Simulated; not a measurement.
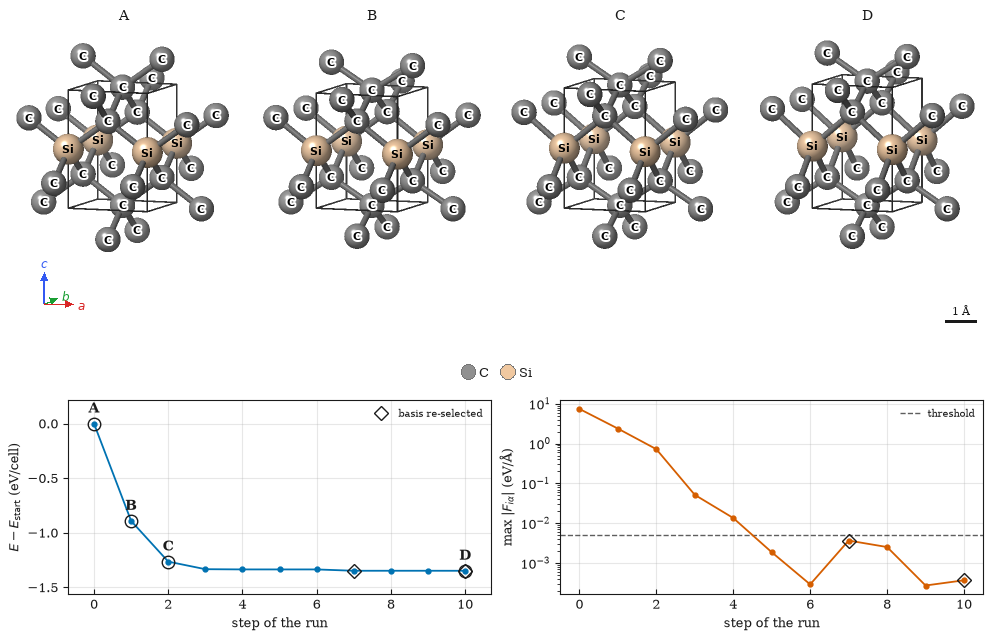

Frames of a relaxation of crystalline SiC3 (a generated structure, set up in P-4m2), marked on the history of the run. The picture is a ball-and-stick view of the cell of the calculation, seen slightly off an axis.

Computed with DFT, PBE, plane waves, PAW.

Input file:
```yaml
crystal:
  lattice:
    - [2.7679234093, 0.0, 0.0]
    - [0.0, 2.7679234093, 0.0]
    - [0.0, 0.0, 3.9144348251]
  atoms:
    - { symbol: C, position: [0.5, 0.0, 0.75] }
    - { symbol: C, position: [0.5, 0.5, 0.0] }
    - { symbol: C, position: [0.0, 0.5, 0.25] }
    - { symbol: Si, position: [0.0, 0.0, 0.5] }
kpoints:
  mp_grid: { grid: [8, 8, 6] }
hamiltonian:
  xc: pbe
scf:
  occupations: { method: fermi_dirac, width: 0.02 }
relax:
  f_tol: 0.005
  cell: {}
```

Run as
```bash
dft run input.yaml --threads 2 --pin off --max-ram 2211MiB --backend cpu --events-out ev --progress --plain --runs-dir out
```

### What happens along the run?

The largest moves relative to the cell, 0.16 Å, are those of C1 and C3. C3 goes along −c. Si stays in place. The volume changes by +7.7 %, with a = b 2.768 → 2.803 Å (+1.3 %), c 3.914 → 4.112 Å (+5.0 %). Near-neighbour distances that change, for instance: C1–Si4 1.695 → 1.835 Å, C1–C2 1.695 → 1.650 Å. Bond angles that change, for instance: Si4–C1–Si4 109.5° → 99.6°, C1–Si4–C1 109.5° → 99.6°, C2–C1–C2 109.5° → 116.2°. The space group stays P-4m2 (No. 115). After 8 accepted moves (10 points after the start) the energy has fallen by 1.348 eV per cell of the calculation. The largest force component goes from 7.4 to 0.00037 eV/Å. The pressure goes from 41.78 to 0.00 GPa. The SCF was repeated twice at an unchanged geometry on a basis and grid sized afresh for the cell, which shifted the energy by 12.2 meV per cell of the calculation at most. Energy changes below include the shifts from bases selected anew. From step 0 to 1: C atoms move most (0.08 Å), volume +2.7 %, energy −0.891 eV per cell of the calculation. From step 1 to 2: C atoms move most (0.04 Å), volume +3.7 %, energy −0.373 eV per cell of the calculation. From step 2 to 10: C atoms move most (0.02 Å), volume +1.1 %, energy −83.8 meV per cell of the calculation.

```csv
step,"E − E(0), meV/atom","largest force component, eV/Å","pressure, GPa","volume, Å³/atom",note
0,0.00,7.4074,41.78,7.498,
1,-222.77,2.3757,21.00,7.699,
2,-315.95,0.7222,5.04,7.985,
3,-333.27,0.0515,-1.67,8.105,
4,-333.78,0.0135,-0.27,8.067,
5,-333.81,0.0019,-0.03,8.060,
6,-333.82,0.0003,0.00,8.059,
7,-336.86,0.0037,0.56,8.059,"same geometry, new basis"
8,-336.84,0.0025,0.04,8.074,
9,-336.84,0.0003,0.00,8.075,
10,-336.91,0.0004,0.00,8.075,"same geometry, new basis"
```

Run time: the PBE relaxation behind this (4 atoms in its input) took 7.8 s (wall time) on 2 threads of Intel Xeon 6975P-C (Granite Rapids), with a peak memory of 0.37 GiB. The host was shared, so the time is rough. The program was a development build.
